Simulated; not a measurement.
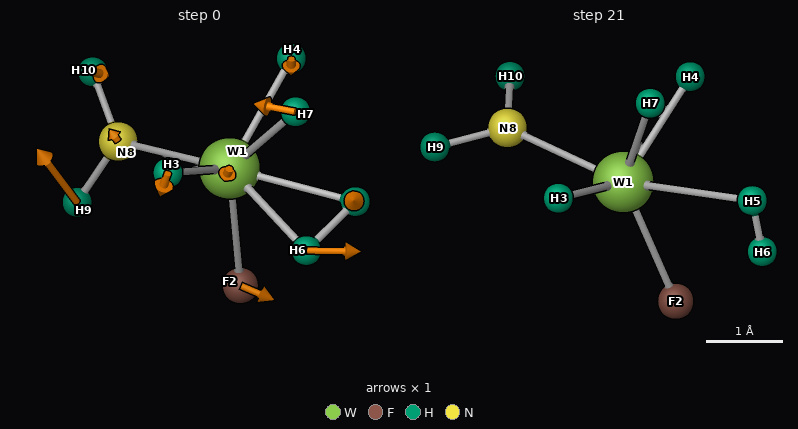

The structure of WNH$_{7}$F (multiplicity 2) before (left) and after (right) a relaxation, at one scale. The orange arrows give the displacements, at their true length.

The picture is a ball-and-stick view, seen from a free direction.

The run was meant to prepare an end point of a later path (reaction) calculation, from a guessed geometry; whether the relaxed structure still is that end point isn't judged here.

Method: UKS CAM-B3LYP-D4/def2-SVP. (collinear spin; force threshold 0.03 eV/Å; at most 50 steps)

Q: Describe what moved and what it gained.

A: After 16 accepted moves (21 points after the start) the energy has fallen by 1.445 eV. Largest force component: 2.1 eV/Å at the start, 0.023 eV/Å at the end. The line search rejected the trial steps at points 6, 9, 13, 16, 20 of the run, counted from 0. The forces were under the threshold at step 19 (counted from 0), but the run went on from there. The atom that moves furthest after the best rigid fit is H9 (1.14 Å). Largest moves by element: H 1.14 Å, F 0.53 Å, W 0.32 Å, N 0.23 Å. Among the contacts that change: W1–H6 1.772 → 2.342 Å, W1–H5 1.804 → 2.262 Å, H5–H6 1.015 → 0.772 Å, N8–H10 1.069 → 1.020 Å. Bonds break, among them: W1–H6 (1.77 → 2.34 Å). Among the angles between lasting bonds that change: H7–W1–N8 140.2° → 107.1°, F2–W1–N8 82.1° → 114.7°, H3–W1–H5 100.3° → 79.7°.

Time and hardware: the CAM-B3LYP-D4/def2-SVP relaxation behind this (10 atoms in its input) took 60 s on 4 threads of Arm Neoverse V2, with a peak memory of 0.3 GiB. Launch command: `dft run input.yaml --threads 4 --pin off --max-ram 5120MiB --backend cpu --events-out ev --progress --plain --runs-dir out`. The host was shared, so the time is rough. The program was a development build.
